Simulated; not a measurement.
```xyz
6
charge 0, multiplicity 1
O     0.8255   -0.2745   -1.7446
S     1.1441    0.1341   -0.1540
C    -0.1987    0.3378    0.5886
Si   -1.6109    0.8704    1.4571
H     1.6714   -0.5303   -2.1371
H    -1.8313   -0.5375    1.9900
```

What structure does this define?

Formula CH2OSSi. The point group is C1. Coordination, clear cases only: 1 O bent; 1 S bent; 1 Si bent.

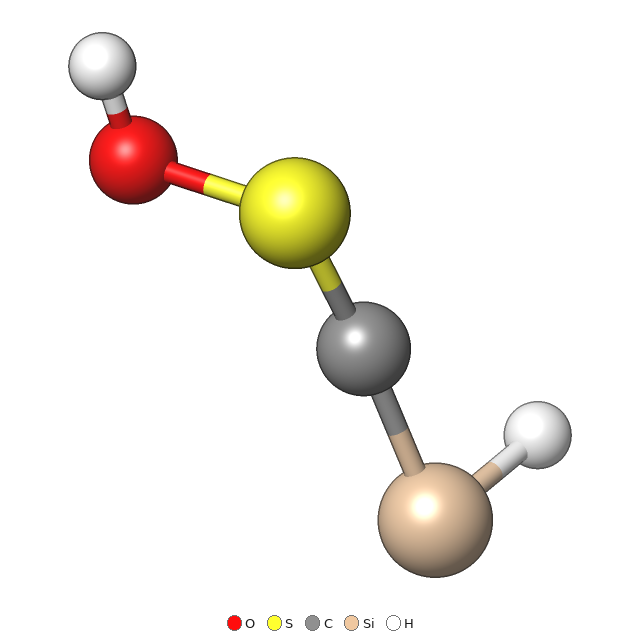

The picture comes from a calculation with the program.

The r2SCAN-D4/def2-TZVPP run behind this (6 atoms in its input) took 3.3 s of wall time on 2 threads of Arm Neoverse V2. The host was shared, so the time is rough. The program was a development build.
